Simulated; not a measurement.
# Atomic motion in the optical modes of YP

YP in the hexagonal space group P6₃/mmc. Drawn is one of the zone-centre modes. The arrows give direction and relative size of each atom's displacement. Modes computed with PBEsol from force constants that density-functional perturbation theory gave on 2 × 2 × 1 wavevectors (a plane-wave cutoff of 420 eV and 10 × 10 × 8 k-points), at the computed lattice constants.

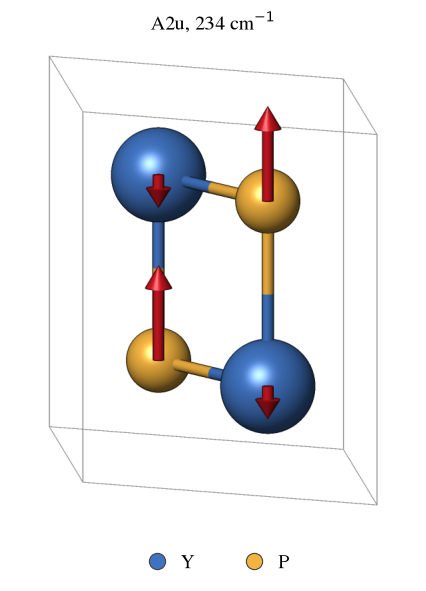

The A2u mode at 234 cm⁻¹: P has 74 % of the kinetic energy.

The structure was drawn up for calculations; no measured crystal of this kind stands behind it.

Run time: 88 s on 4 threads of Arm Neoverse V2, shared host (DFPT phonons, PBEsol, YP, 4 atoms, k-mesh 10×10×8, cutoff 420 eV, q-mesh 2×2×1).
